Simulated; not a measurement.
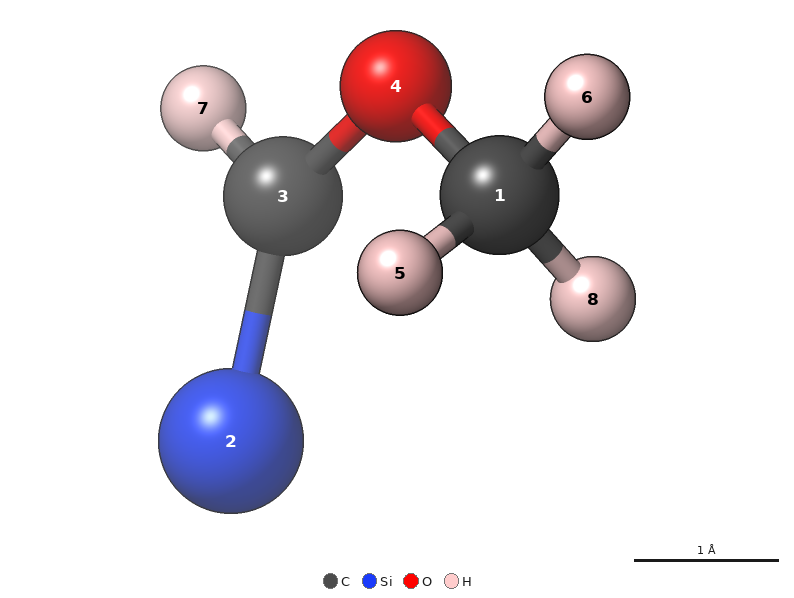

Orthographic view. Atoms fade into the background with distance from the viewer. The computed structure is the end point of a PBE0-D4/def2-TZVP optimisation. No frequency run is at hand to confirm it as a minimum.

Write a Z-matrix (Å, degrees) in the order of the atom numbers, with these reference atoms: 2 to 1; 3 to 2, 1; 4 to 3, 2, 1; 5 to 1, 4, 3; 6 to 1, 5, 4; 7 to 3, 4, 1; 8 to 1, 6, 5.

```
C  
Si   1   3.146
C    2   1.746   1    45.3
O    3   1.343   2   136.5   1     0.0
H    1   1.099   4   110.1   3   -60.3
H    1   1.089   5   109.6   4   118.8
H    3   1.099   4   111.1   1   180.0
H    1   1.099   6   109.6   5  -120.0
```

Run time: the PBE0-D4/def2-TZVP run behind this (8 atoms in its input) took 28 s of wall time on 2 threads of Arm Neoverse V2. The host was shared, so the time is rough. The program was a development build.
